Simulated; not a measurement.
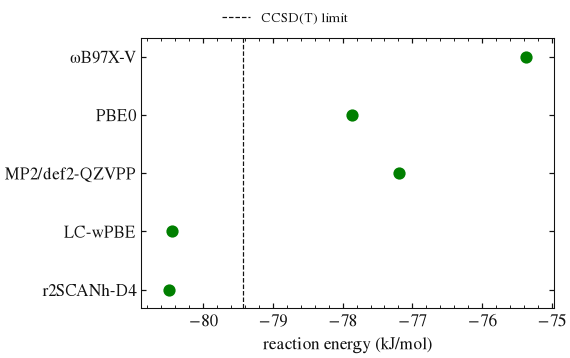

Electronic reaction energy of CH₄BI (CBI) + CH₆AlN (C[NH][AlH2]) → CH₇AlBN (CB[NH][AlH2]) + CH₃I (CI) (SMILES in brackets) at several levels (functionals in def2-TZVPP unless a basis is named), isolated molecules at PBE0-D4 triple-zeta geometries, minima by their frequencies, no zero-point or thermal terms. The line is frozen-core CCSD(T) at the basis limit (MP2 extrapolated from triple and quadruple zeta, plus CCSD(T) less MP2 in a smaller set). No dispersion term is added to PBE0 and LC-wPBE. The distance of MP2/def2-QZVPP to the limit includes basis error. Core potentials past Kr.

What do zero-point energy and temperature add?

Zero-point change 0.3 kJ/mol; at 298.15 K and 1 bar the CCSD(T) limit plus thermal terms gives an enthalpy of reaction of −80.1 and a free energy of −72.4 kJ/mol (harmonic PBE0-D4 modes, ideal gas).

Give the values.

```csv
level,kJ/mol,less CCSD(T) limit
ωB97X-V,−75.4,4.1
PBE0,−77.9,1.6
MP2/def2-QZVPP,−77.2,2.2
LC-wPBE,−80.4,−1.0
r2SCANh-D4,−80.5,−1.1
CCSD(T) limit,−79.4,0.0
```

Note: outer-core shells are correlated without core-valence functions, which makes the correlated values less sure; spin-orbit coupling is left out, and with I it can shift these values; one conformer of each flexible molecule.
